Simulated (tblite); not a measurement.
**Geometry relaxation, with input and output: C5H10OS**

C5H10OS, computed with GFN2-xTB geometry optimisation, gas phase (tblite 0.8.0).

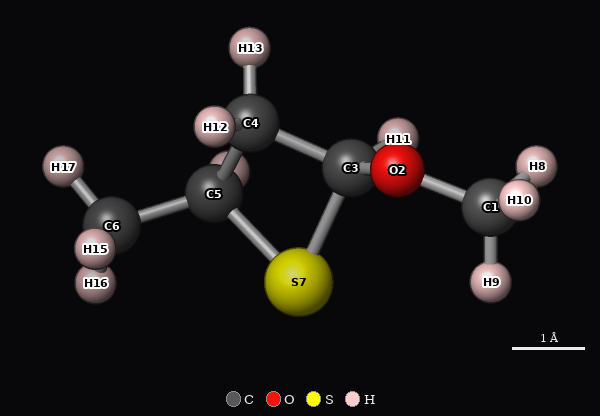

**Figure 1.** The starting structure (ball-and-stick view, seen at a tilt; atoms are numbered from 1 in the order of the input). Bond lengths as drawn: C–C 1.52 to 1.55 Å, C–H 1.08 to 1.11 Å, C–O 1.41 to 1.46 Å and C–S 1.83 Å.

**Input file**
```
{"job": {"xc": "GFN2-xTB", "basis": "xTB", "kind": "relax"}, "charge": 0, "multiplicity": 1}
C     -3.079200    -0.087700    -0.195300
O     -1.883500     0.652000    -0.064700
C     -0.737700    -0.090000     0.450000
C      0.545300     0.758100     0.635000
C      1.463000    -0.424600     0.217500
C      2.698200    -0.048600    -0.578800
S      0.113600    -1.061000    -0.844200
H     -3.375100    -0.511700     0.771200
H     -2.969500    -0.878700    -0.939900
H     -3.875700     0.600100    -0.521600
H     -1.009500    -0.678300     1.332600
H      0.597100     1.636200     0.001100
H      0.706000     1.090900     1.682600
H      1.707000    -1.104200     1.034500
H      2.474400     0.632100    -1.410100
H      3.194100    -0.938000    -0.966100
H      3.424500     0.465600     0.075400
```

The first line tells a small driver script what to run in tblite; the rest is the geometry in Å.

Run on 1 CPU thread, shared host.

Run as:
```bash
OMP_NUM_THREADS=1 python <driver script> task.json out
```

**Log**
```
step      E/eV     max force
  0    -628.34473    2.617
  1    -628.51092    0.817
  2    -628.56382    0.555
  3    -628.59803    0.566
  4    -628.62233    0.286
  5    -628.62963    0.221
  6    -628.63872    0.250
  7    -628.64484    0.247
  8    -628.65123    0.196
  9    -628.65493    0.144
 10    -628.65741    0.126
 11    -628.65946    0.106
 12    -628.66133    0.111
 13    -628.66270    0.094
 14    -628.66363    0.077
 15    -628.66436    0.077
 16    -628.66508    0.100
 17    -628.66576    0.080
 18    -628.66638    0.062
 19    -628.66703    0.066
 20    -628.66782    0.090
 21    -628.66881    0.112
 22    -628.67003    0.098
 23    -628.67148    0.113
 24    -628.67304    0.107
 25    -628.67442    0.102
 26    -628.67545    0.096
 27    -628.67634    0.084
 28    -628.67739    0.121
 29    -628.67872    0.135
 30    -628.68015    0.126
 31    -628.68141    0.091
 32    -628.68245    0.101
 33    -628.68348    0.106
 34    -628.68461    0.112
 35    -628.68578    0.103
 36    -628.68699    0.108
 37    -628.68839    0.108
 38    -628.69006    0.133
 39    -628.69178    0.130
 40    -628.69334    0.088
 41    -628.69471    0.090
 42    -628.69589    0.073
 43    -628.69681    0.086
 44    -628.69736    0.060
 45    -628.69766    0.043
 46    -628.69792    0.041
 47    -628.69823    0.060
 48    -628.69860    0.075
 49    -628.69906    0.058
 50    -628.69968    0.047
 51    -628.70016    0.050
 52    -628.70069    0.064
 53    -628.70137    0.064
 54    -628.70207    0.067
 55    -628.70258    0.048
 56    -628.70280    0.029
 57    -628.70280    0.029
 58    -628.70288    0.024
 59    -628.70307    0.030
 60    -628.70314    0.030
 61    -628.70327    0.022
 62    -628.70333    0.025
 63    -628.70343    0.027
 64    -628.70354    0.033
 65    -628.70363    0.023
 66    -628.70369    0.015
 67    -628.70372    0.015
 68    -628.70376    0.021
 69    -628.70380    0.023
 70    -628.70384    0.016
 71    -628.70388    0.016
 72    -628.70392    0.018
 73    -628.70397    0.028
 74    -628.70405    0.031
 75    -628.70413    0.023
 76    -628.70423    0.028
 77    -628.70432    0.025
 78    -628.70441    0.025
 79    -628.70448    0.019
 80    -628.70453    0.017
 81    -628.70456    0.014
 82    -628.70459    0.014
 83    -628.70460    0.009
 84    -628.70462    0.009
 85    -628.70463    0.009
 86    -628.70464    0.009
 87    -628.70464    0.008
 88    -628.70465    0.007
 89    -628.70466    0.009
 90    -628.70468    0.011
 91    -628.70469    0.010
 92    -628.70470    0.010
 93    -628.70471    0.008
 94    -628.70472    0.009
 95    -628.70473    0.009
 96    -628.70474    0.006
 97    -628.70474    0.006
 98    -628.70474    0.005
 99    -628.70475    0.005
100    -628.70475    0.005
101    -628.70476    0.007
102    -628.70477    0.009
103    -628.70478    0.007
104    -628.70479    0.008
105    -628.70479    0.007
106    -628.70480    0.008
107    -628.70481    0.007
108    -628.70481    0.006
109    -628.70481    0.006
110    -628.70482    0.006
111    -628.70483    0.009
112    -628.70483    0.008
113    -628.70484    0.005
114    -628.70485    0.006
115    -628.70485    0.005
116    -628.70485    0.004
117    -628.70486    0.004
```

**Trajectory as extended XYZ (Å, eV, eV/Å), 6 of the 12 frames kept, from step=0 to step=117**
```
17
Properties=species:S:1:pos:R:3:forces:R:3 step=0 energy=-628.34473
C    -3.0792   -0.0877   -0.1953    0.0220   0.2070   0.1300
O    -1.8835    0.6520   -0.0647    1.2390  -0.6330   0.8420
C    -0.7377   -0.0900    0.4500   -1.2960   1.9260  -1.2080
C     0.5453    0.7581    0.6350   -0.1140  -0.8650   1.6050
C     1.4630   -0.4246    0.2175    0.1100   1.2780  -0.8710
C     2.6982   -0.0486   -0.5788    0.5770   0.3420   0.3220
S     0.1136   -1.0610   -0.8442   -0.1360  -1.0430   0.1140
H    -3.3751   -0.5117    0.7712    0.0160  -0.1210  -0.0370
H    -2.9695   -0.8787   -0.9399    0.0390  -0.1180  -0.0010
H    -3.8757    0.6001   -0.5216    0.4810  -0.0850   0.0780
H    -1.0095   -0.6783    1.3326    0.0030  -0.0640  -0.2020
H     0.5971    1.6362    0.0011   -0.0940  -0.2950  -0.3000
H     0.7060    1.0909    1.6826   -0.1130  -0.0750  -0.4310
H     1.7070   -1.1042    1.0345   -0.1940   0.0060  -0.0650
H     2.4744    0.6321   -1.4101   -0.1130  -0.3280   0.2560
H     3.1941   -0.9380   -0.9661   -0.1310   0.0340  -0.0620
H     3.4245    0.4656    0.0754   -0.2960  -0.1660  -0.1720
17
Properties=species:S:1:pos:R:3:forces:R:3 step=21 energy=-628.66881
C    -3.0059   -0.0556   -0.1895   -0.0140  -0.0040  -0.0160
O    -1.8167    0.6850   -0.0338    0.0000  -0.0250   0.0430
C    -0.7740   -0.0596    0.4456    0.0110  -0.0790  -0.0790
C     0.5164    0.7125    0.6681    0.0210  -0.0280   0.0170
C     1.4463   -0.4056    0.1967   -0.0010  -0.0390  -0.0570
C     2.6777   -0.0165   -0.5842    0.0100  -0.0010  -0.0040
S     0.0859   -1.2064   -0.7659   -0.0170  -0.0060   0.0380
H    -3.3061   -0.5050    0.7641   -0.0380  -0.0020  -0.0150
H    -2.8687   -0.8502   -0.9303    0.0220  -0.0210  -0.0150
H    -3.7707    0.6363   -0.5322    0.0100   0.0370   0.0030
H    -1.0663   -0.6895    1.2977   -0.0290   0.0370   0.0310
H     0.5280    1.5506   -0.0280    0.0650   0.0190   0.0200
H     0.6781    1.0732    1.6826    0.0000   0.0240   0.0340
H     1.7027   -1.0922    1.0079    0.0070   0.0450   0.0110
H     2.4206    0.6380   -1.4138   -0.0130   0.0070   0.0210
H     3.1714   -0.9002   -0.9826   -0.0310  -0.0130  -0.0030
H     3.3743    0.4971    0.0770   -0.0040   0.0480  -0.0300
17
Properties=species:S:1:pos:R:3:forces:R:3 step=42 energy=-628.69589
C    -2.9429   -0.0171   -0.2972   -0.0170  -0.0170  -0.0240
O    -1.7364    0.6581   -0.0250   -0.0180  -0.0480   0.0360
C    -0.7673   -0.1140    0.5635    0.0300   0.0340   0.0500
C     0.5347    0.6495    0.7858    0.0140   0.0090   0.0120
C     1.4789   -0.4352    0.2585    0.0160   0.0370   0.0470
C     2.5753    0.0135   -0.6814   -0.0400   0.0040   0.0090
S     0.0896   -1.3688   -0.5205    0.0130   0.0000  -0.0610
H    -3.3762   -0.4512    0.6121    0.0530   0.0250  -0.0020
H    -2.7798   -0.8144   -1.0299    0.0280  -0.0340   0.0060
H    -3.6215    0.7247   -0.7098   -0.0230   0.0200  -0.0110
H    -1.1396   -0.6546    1.4473   -0.0150   0.0560  -0.0440
H     0.5324    1.5263    0.1367    0.0240  -0.0430  -0.0020
H     0.7096    0.9717    1.8121    0.0080  -0.0340   0.0080
H     1.8893   -1.0544    1.0595   -0.0210   0.0030   0.0040
H     2.1555    0.5835   -1.5076    0.0160  -0.0190  -0.0010
H     3.1066   -0.8475   -1.0826   -0.0290   0.0250  -0.0050
H     3.2849    0.6420   -0.1424   -0.0390  -0.0190  -0.0220
17
Properties=species:S:1:pos:R:3:forces:R:3 step=74 energy=-628.70405
C    -2.8772   -0.0104   -0.3620    0.0030  -0.0020   0.0070
O    -1.6883    0.6714   -0.0336   -0.0070   0.0070  -0.0040
C    -0.7643   -0.1025    0.6238   -0.0090  -0.0150  -0.0250
C     0.5535    0.6255    0.8704   -0.0100  -0.0060   0.0040
C     1.4800   -0.4460    0.2899    0.0070  -0.0030   0.0000
C     2.4853    0.0257   -0.7349    0.0040  -0.0010  -0.0090
S     0.0723   -1.4154   -0.4066    0.0040   0.0170   0.0030
H    -3.3672   -0.3980    0.5385   -0.0090   0.0000  -0.0020
H    -2.6631   -0.8462   -1.0383    0.0060   0.0040   0.0090
H    -3.5251    0.7103   -0.8560    0.0210  -0.0070   0.0040
H    -1.1949   -0.5966    1.5061    0.0030   0.0060  -0.0010
H     0.5719    1.5357    0.2716   -0.0050   0.0020   0.0050
H     0.7390    0.8773    1.9136   -0.0020   0.0100   0.0040
H     1.9627   -1.0501    1.0600   -0.0020  -0.0060   0.0100
H     1.9848    0.5496   -1.5459   -0.0160   0.0040   0.0020
H     3.0255   -0.8207   -1.1522    0.0070  -0.0060  -0.0070
H     3.1979    0.7023   -0.2653    0.0050  -0.0050   0.0000
17
Properties=species:S:1:pos:R:3:forces:R:3 step=95 energy=-628.70473
C    -2.8733   -0.0132   -0.3616    0.0010  -0.0010  -0.0010
O    -1.6894    0.6739   -0.0277    0.0010   0.0020  -0.0020
C    -0.7644   -0.1021    0.6258   -0.0010   0.0070   0.0050
C     0.5529    0.6260    0.8754    0.0010  -0.0020  -0.0030
C     1.4794   -0.4435    0.2897    0.0020   0.0000   0.0010
C     2.4825    0.0276   -0.7378   -0.0010   0.0010   0.0000
S     0.0711   -1.4082   -0.4116    0.0000  -0.0010   0.0030
H    -3.3851   -0.3743    0.5378   -0.0010   0.0000  -0.0010
H    -2.6453   -0.8675   -1.0093   -0.0050  -0.0030  -0.0010
H    -3.5064    0.6950   -0.8904    0.0010   0.0010   0.0000
H    -1.1938   -0.5991    1.5070    0.0000  -0.0020   0.0000
H     0.5690    1.5387    0.2802    0.0030  -0.0020   0.0040
H     0.7389    0.8755    1.9195   -0.0030  -0.0020  -0.0060
H     1.9606   -1.0518    1.0578    0.0030   0.0000   0.0000
H     1.9803    0.5720   -1.5344   -0.0040  -0.0010   0.0010
H     3.0034   -0.8217   -1.1741    0.0000   0.0030  -0.0010
H     3.2124    0.6847   -0.2670    0.0010  -0.0020   0.0020
17
Properties=species:S:1:pos:R:3:forces:R:3 step=117 energy=-628.70486
C    -2.8709   -0.0122   -0.3657    0.0000   0.0000  -0.0010
O    -1.6819    0.6695   -0.0387    0.0000  -0.0010   0.0020
C    -0.7633   -0.1048    0.6260    0.0020  -0.0020   0.0000
C     0.5537    0.6223    0.8795    0.0020   0.0000   0.0000
C     1.4826   -0.4449    0.2936    0.0020  -0.0010  -0.0010
C     2.4772    0.0306   -0.7401    0.0010   0.0000  -0.0020
S     0.0762   -1.4185   -0.3989   -0.0030   0.0010   0.0010
H    -3.3856   -0.3595    0.5376    0.0000   0.0010  -0.0020
H    -2.6508   -0.8752   -1.0044    0.0010   0.0000   0.0000
H    -3.4981    0.6958   -0.9017    0.0000  -0.0010  -0.0010
H    -1.1999   -0.5956    1.5070    0.0000   0.0000   0.0000
H     0.5715    1.5369    0.2874    0.0010   0.0020   0.0030
H     0.7370    0.8684    1.9246   -0.0020   0.0000   0.0010
H     1.9718   -1.0486    1.0601    0.0000   0.0000   0.0020
H     1.9680    0.5804   -1.5285   -0.0010  -0.0010  -0.0030
H     2.9933   -0.8162   -1.1866    0.0000  -0.0020   0.0000
H     3.2124    0.6835   -0.2719   -0.0020   0.0020   0.0000
```

**Summary**

| quantity | value |
| --- | --- |
| outcome | converged |
| total energy | −628.7049 eV |
| wall time | 0.72 s |
| peak memory | 0.2 GiB |

Hardware: one thread of AMD EPYC 7B13. The machine was shared with other jobs.
